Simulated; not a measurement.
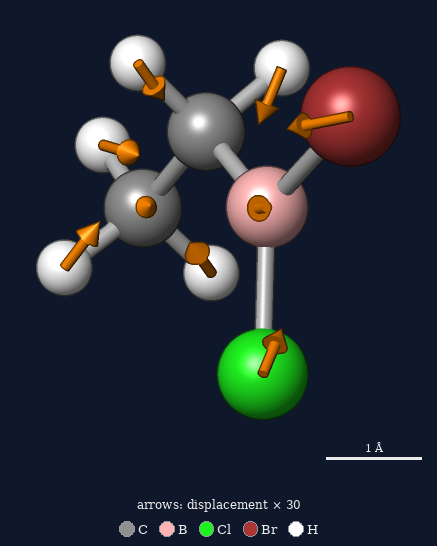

This is a relaxation of C$_{2}$H$_{5}$BBrCl. The starting structure is drawn; orange arrows show the displacements, magnified 30 times. The two geometries are superimposed by the best rigid fit.

A ball-and-stick model, seen from a free direction.

The start comes from PBE-D4/def2-SVP.

Method: RKS PBE0-D4/def2-TZVP.

The input:
```yaml
crystal:
  periodic: [false, false, false]
  atoms:
    - {symbol: C, position_ang: [-0.164079, -1.077622, 0.693612]}
    - {symbol: C, position_ang: [0.393339, 0.291732, 0.294951]}
    - {symbol: B, position_ang: [-0.134856, 0.938503, -1.032739]}
    - {symbol: Cl, position_ang: [-1.309299, 0.134461, -2.071323]}
    - {symbol: Br, position_ang: [0.507946, 2.675668, -1.577067]}
    - {symbol: H, position_ang: [-1.264204, -1.044079, 0.828385]}
    - {symbol: H, position_ang: [0.041035, -1.840933, -0.083913]}
    - {symbol: H, position_ang: [0.280121, -1.436770, 1.643508]}
    - {symbol: H, position_ang: [0.227798, 1.044876, 1.100910]}
    - {symbol: H, position_ang: [1.505299, 0.262865, 0.206575]}
basis:
  gaussian: {orbitals: def2-TZVP}
hamiltonian: {xc: pbe0, dispersion: d4}
relax: {f_tol: 0.005, max_steps: 150}
```

### What did the optimiser do to the structure, and how much energy did it gain?

Over 6 geometry steps the energy falls by 0.77 kcal/mol. The largest force component goes from 0.54 to 0.00035 eV/Å. The atom that moves furthest after the best rigid fit is Br5 (0.028 Å). Largest moves by element: Br 0.028 Å, H 0.027 Å, Cl 0.022 Å, B 0.015 Å, C 0.010 Å. Near-neighbour distances that change, for instance: B3–Cl4 1.762 → 1.744 Å, C2–H10 1.116 → 1.099 Å, C1–H6 1.109 → 1.092 Å, C2–B3 1.568 → 1.556 Å. The run took of the order of 2.1 core-minutes on a shared host.
